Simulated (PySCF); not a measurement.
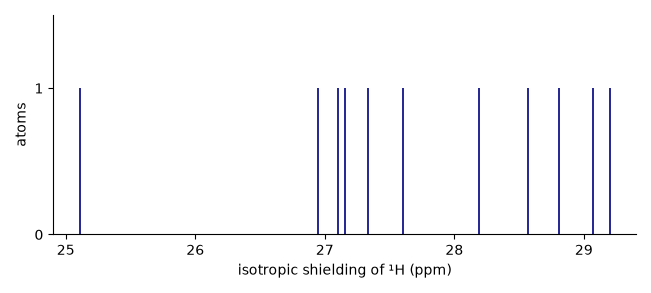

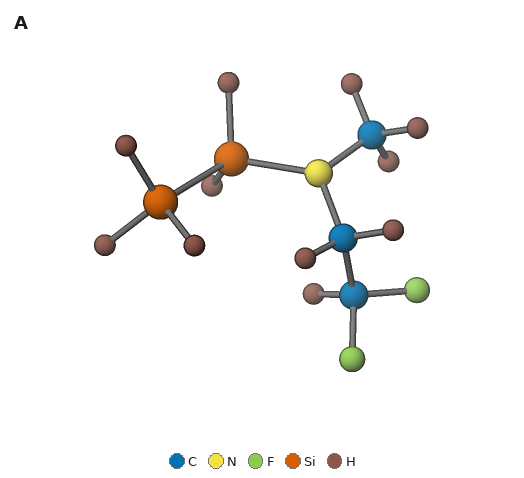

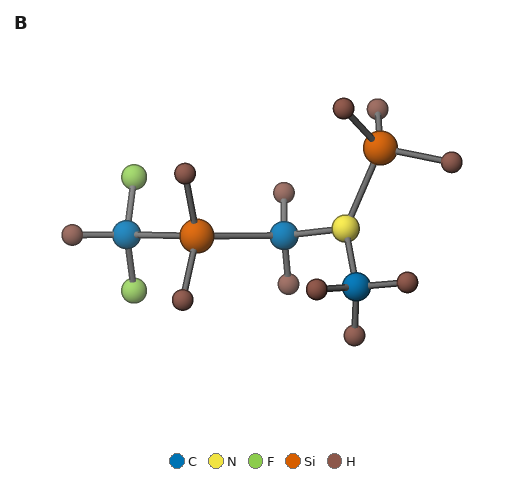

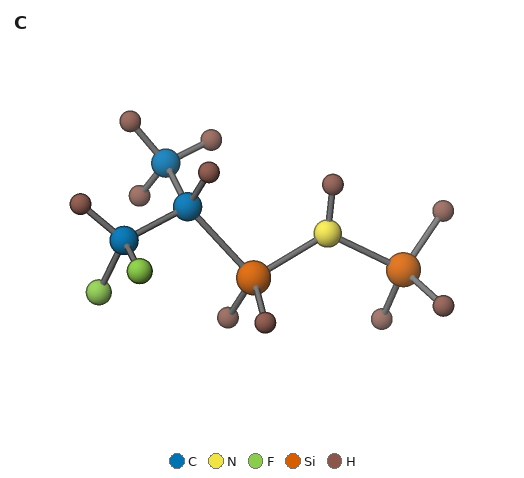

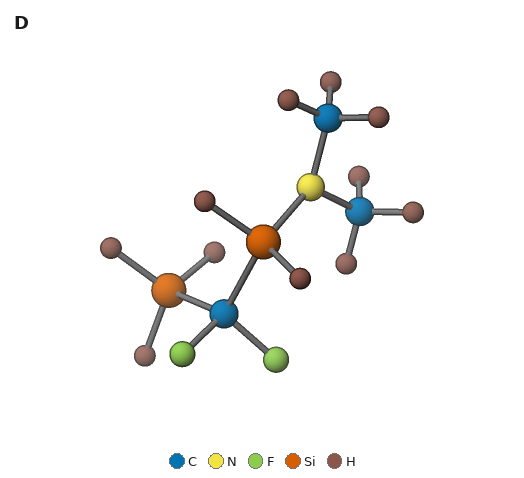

The sticks are computed shieldings of one of the molecules, for one fixed geometry (GFN2-xTB) with near-equal lines merged to their mean. Low shielding means a high chemical shift. Method: GIAO PBE0/pcSseg-1 NMR shielding, non-relativistic, gas phase (PySCF 2.14.0).

Question: Which molecule gives this pattern?

Answer: B, `CN([SiH3])C[SiH2]C(F)F`. Its 11 H atoms give lines at 25.11, 26.94, 27.11, 27.16, 27.33, 27.60, 28.19, 28.57, 28.81, 29.07, 29.20 ppm.

The geometry is semi-empirical. Around Si such bond lengths and angles can be off by a tenth of an ångström or more and by several degrees, and values that hang on the shape move with them.

Run times: 4 timed runs behind this (PBE0/pcSseg-1 NMR shielding; inputs of 19 atoms) took 58 to 76 s of wall time each, on one thread of Arm Neoverse N1. The hosts were shared, so the times are rough.
